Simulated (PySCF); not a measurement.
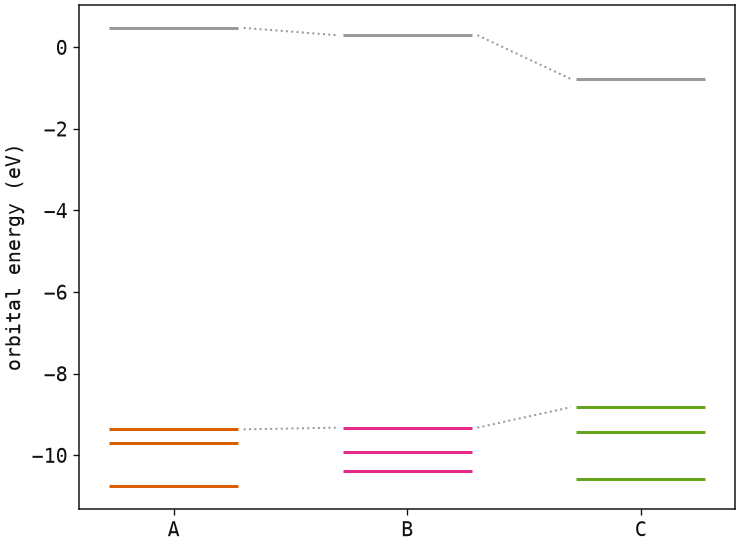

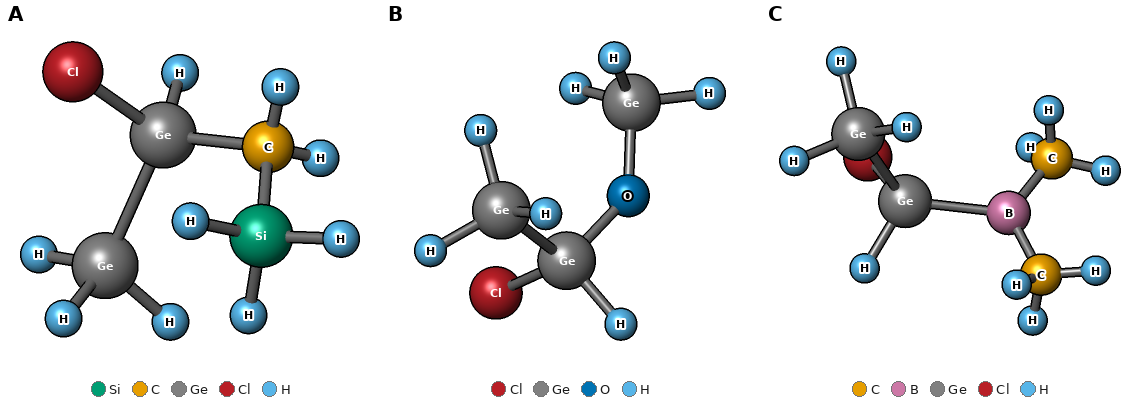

Related molecules: A is CH₉ClGe₂Si, SMILES [SiH3][CH2][Ge@H]([Cl])[GeH3], singlet; B is Ge₃H₇OCl, SMILES [Cl][Ge@H]([GeH3])[O][GeH3], singlet; C is C₂H₁₀BClGe₂, SMILES C[B](C)[Ge@H]([Cl])[GeH3], singlet. Frontier orbital energies, CAM-B3LYP/def2-SVPD with PySCF 2.14.0, at a GFN2-xTB geometry (no frequency check); drawn are at most three filled levels and, in grey, the LUMO with any level within 0.03 eV of it; dotted lines join the HOMOs and the LUMOs.

> What does the change do to the frontier levels?

From A to B the HOMO hardly moves and the LUMO falls by 0.18 eV, so the separation goes from 9.84 to 9.62 eV. From A to C the HOMO rises by 0.54 eV and the LUMO falls by 1.25 eV, so the separation goes from 9.84 to 8.05 eV.

Caveats, for all or some of the runs: empty levels above zero depend strongly on the basis; one conformer of a flexible molecule; the tight-binding geometry is rougher than a DFT one and adds to the error.

Time and hardware: 3 timed runs behind this (TDDFT CAM-B3LYP/def2-SVPD; inputs of 12 to 16 atoms) took 37 to 51 s of wall time each, on one thread of AMD EPYC 9R45. The hosts were shared, so the times are rough.
